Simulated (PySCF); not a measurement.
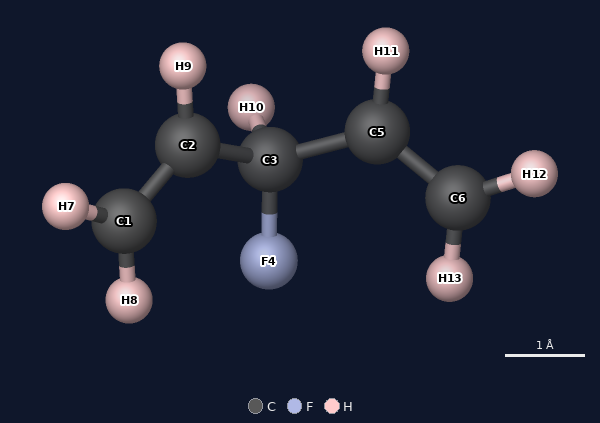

Fig. 1: The input geometry of run A (ball-and-stick view, seen at a tilt; atoms are numbered from 1 in the order of the input). Bond lengths as drawn: C–C 1.33 to 1.50 Å, C–F 1.37 Å and C–H 1.09 to 1.11 Å.

# What a change does: NMR shielding calculation on C$_{5}$H$_{7}$F

System: C$_{5}$H$_{7}$F, SMILES C=CC(F)C=C.
Method of run A: GIAO PBE0/6-311+G(2d,p) NMR shielding, non-relativistic, gas phase (PySCF 2.14.0).

The geometry comes from this level: PBE0-D3(BJ)/def2-SVP. Text and figures count atoms from 1; the logs count them from 0 in places.

## Input file, run A
```
{"job": {"kind": "nmr", "xc": "PBE0", "basis": "6-311+G(2d,p)", "pop": true}, "charge": 0, "multiplicity": 1}
C      2.235893    -0.081782    -0.218783
C      1.191770     0.389594     0.457975
C     -0.093816    -0.362916     0.647694
F     -0.022206    -1.593831     0.045173
C     -1.269508     0.410342     0.123878
C     -2.087921    -0.029411    -0.828451
H      3.147184     0.509869    -0.331423
H      2.203525    -1.071882    -0.680115
H      1.222758     1.383169     0.919589
H     -0.242432    -0.536937     1.733445
H     -1.419727     1.394145     0.582951
H     -2.927299     0.576546    -1.177378
H     -1.938121    -1.010918    -1.284621
```

The first line tells a small driver script what to run in PySCF; the rest is the geometry in Å.

Launched with:
```bash
OMP_NUM_THREADS=1 python <driver script> task.json out
```

Hardware: 1 CPU thread, shared host.

## Output (run A)
```
coarse grid: 10856 points
cycle   1  E = -294.2211116984  dE =  6.028e-01  |g| = 5.507e-01  |ddm| = 3.118e+00
cycle   2  E = -294.1729733593  dE =  4.814e-02  |g| = 7.783e-01  |ddm| = 1.429e+00
cycle   3  E = -294.2798007723  dE = -1.068e-01  |g| = 1.131e-01  |ddm| = 9.446e-01
cycle   4  E = -294.2823602168  dE = -2.559e-03  |g| = 4.353e-02  |ddm| = 1.104e-01
cycle   5  E = -294.2827924730  dE = -4.323e-04  |g| = 1.497e-02  |ddm| = 4.301e-02
cycle   6  E = -294.2828397614  dE = -4.729e-05  |g| = 3.046e-03  |ddm| = 1.229e-02
cycle   7  E = -294.2828417360  dE = -1.975e-06  |g| = 3.553e-04  |ddm| = 3.314e-03
final grid: 105248 points
cycle   8  E = -294.2828380734  dE = -5.223e-05  |g| = 6.185e-03  |ddm| = 8.254e-02
cycle   9  E = -294.2828371386  dE =  9.348e-07  |g| = 6.594e-03  |ddm| = 1.240e-02
cycle  10  E = -294.2828478144  dE = -1.068e-05  |g| = 1.081e-03  |ddm| = 5.923e-03
cycle  11  E = -294.2828479858  dE = -1.713e-07  |g| = 3.910e-04  |ddm| = 1.070e-03
cycle  12  E = -294.2828480169  dE = -3.114e-08  |g| = 1.088e-04  |ddm| = 3.809e-04
cycle  13  E = -294.2828480195  dE = -2.635e-09  |g| = 3.701e-05  |ddm| = 1.176e-04
cycle  14  E = -294.2828480198  dE = -2.849e-10  |g| = 4.532e-06  |ddm| = 4.250e-05
converged SCF energy = -294.2828480198

GIAO shielding tensors (ppm)
atom      isotropic    diamagn.    paramagn.     s11        s22        s33       span
  0 C       70.102     257.525    -187.424    -42.836     73.520    179.621    222.456
  1 C       44.500     253.115    -208.615    -74.941     62.497    145.945    220.887
  2 C       94.641     237.577    -142.936     75.047     80.120    128.756     53.709
  3 F      399.715     479.475     -79.760    355.189    399.958    443.997     88.808
  4 C       44.532     252.967    -208.435    -74.594     62.285    145.906    220.500
  5 C       70.065     257.558    -187.493    -42.908     73.423    179.680    222.589
  6 H       26.183      29.692      -3.508     23.821     25.474     29.254      5.433
  7 H       25.723      32.495      -6.772     22.723     24.288     30.156      7.433
  8 H       25.401      29.547      -4.147     23.445     24.817     27.939      4.494
  9 H       25.910      29.219      -3.309     23.227     24.983     29.519      6.292
 10 H       25.407      29.469      -4.062     23.495     24.828     27.899      4.404
 11 H       26.173      29.658      -3.485     23.823     25.478     29.219      5.396
 12 H       25.740      32.503      -6.763     22.748     24.301     30.173      7.425
```

Run B used a changed input.

## The two runs side by side

| quantity | run A | run B |
| --- | --- | --- |
| outcome | converged | converged |
| total energy (hartree) | −294.282848 | −294.184086 |
| HOMO (eV) | −7.64 | −7.32 |
| LUMO (eV) | −0.35 | 0.27 |
| dipole moment (D) | 1.62 | 1.45 |
| shielding of C1 (ppm) | 70.1 | 84.6 |
| shielding of C2 (ppm) | 44.5 | 65.1 |
| shielding of C3 (ppm) | 94.6 | 107.3 |
| shielding of F4 (ppm) | 399.7 | 418.5 |
| shielding of C5 (ppm) | 44.5 | 65.1 |
| shielding of C6 (ppm) | 70.1 | 84.5 |
| shielding of H9 (ppm) | 25.4 | 26.1 |
| SCF iterations | 14 | 14 |
| basis functions | 204 | 98 |
| wall time (shared host) | 22 s | 7.8 s |

Which change of the input explains these differences?

The change (lines with − go, lines with + come):
```diff
-"basis": "6-311+G(2d,p)"
+"basis": "6-31G*"
```

The total energy of run B is 62.0 kcal/mol higher, which measures the change of settings and not a stability. The HOMO goes from −7.64 to −7.32 eV. The LUMO goes from −0.35 to 0.27 eV. The dipole moment goes from 1.62 to 1.45 D. Of all shieldings, the largest change is that of C2 and C5, by +20.6 ppm. Diffuse functions give room to the loosely bound empty orbitals, which lowers the LUMO. The number of SCF iterations is the same. The basis functions go from 204 to 98.

## Output (run B)
```
coarse grid: 10856 points
cycle   1  E = -294.1547275599  dE =  6.096e-01  |g| = 5.603e-01  |ddm| = 3.205e+00
cycle   2  E = -294.1139732725  dE =  4.075e-02  |g| = 7.474e-01  |ddm| = 1.088e+00
cycle   3  E = -294.2175916970  dE = -1.036e-01  |g| = 1.214e-01  |ddm| = 6.755e-01
cycle   4  E = -294.2210489287  dE = -3.457e-03  |g| = 3.540e-02  |ddm| = 1.370e-01
cycle   5  E = -294.2213278029  dE = -2.789e-04  |g| = 1.417e-02  |ddm| = 3.686e-02
cycle   6  E = -294.2213744562  dE = -4.665e-05  |g| = 1.765e-03  |ddm| = 1.268e-02
cycle   7  E = -294.2213751575  dE = -7.013e-07  |g| = 3.304e-04  |ddm| = 2.004e-03
final grid: 105248 points
cycle   8  E = -294.1840734060  dE = -2.732e-05  |g| = 7.057e-03  |ddm| = 1.892e-02
cycle   9  E = -294.1840707643  dE =  2.642e-06  |g| = 8.357e-03  |ddm| = 1.445e-02
cycle  10  E = -294.1840860795  dE = -1.532e-05  |g| = 1.404e-03  |ddm| = 7.563e-03
cycle  11  E = -294.1840864746  dE = -3.951e-07  |g| = 2.854e-04  |ddm| = 1.300e-03
cycle  12  E = -294.1840864927  dE = -1.810e-08  |g| = 1.231e-04  |ddm| = 3.413e-04
cycle  13  E = -294.1840864962  dE = -3.541e-09  |g| = 1.711e-05  |ddm| = 1.151e-04
cycle  14  E = -294.1840864963  dE = -6.867e-11  |g| = 2.357e-06  |ddm| = 2.374e-05
converged SCF energy = -294.1840864963

GIAO shielding tensors (ppm)
atom      isotropic    diamagn.    paramagn.     s11        s22        s33       span
  0 C       84.557     256.995    -172.438    -17.156     87.559    183.267    200.423
  1 C       65.093     256.101    -191.008    -40.273     79.881    155.670    195.943
  2 C      107.339     239.597    -132.258     88.020     93.343    140.654     52.634
  3 F      418.463     473.955     -55.493    393.854    411.398    450.136     56.282
  4 C       65.125     256.053    -190.928    -39.953     79.680    155.648    195.600
  5 C       84.535     257.010    -172.475    -17.179     87.482    183.302    200.480
  6 H       26.742      28.937      -2.195     24.244     26.068     29.914      5.670
  7 H       26.349      31.612      -5.263     23.601     24.788     30.658      7.056
  8 H       26.140      30.138      -3.997     24.543     25.472     28.406      3.863
  9 H       26.420      28.133      -1.713     23.606     25.440     30.214      6.608
 10 H       26.146      30.108      -3.961     24.598     25.470     28.371      3.772
 11 H       26.735      28.926      -2.191     24.250     26.076     29.878      5.628
 12 H       26.362      31.643      -5.281     23.626     24.791     30.671      7.045
```

Hardware used for the timed runs behind this: one thread of Arm Neoverse V2. The machines were shared with other jobs.
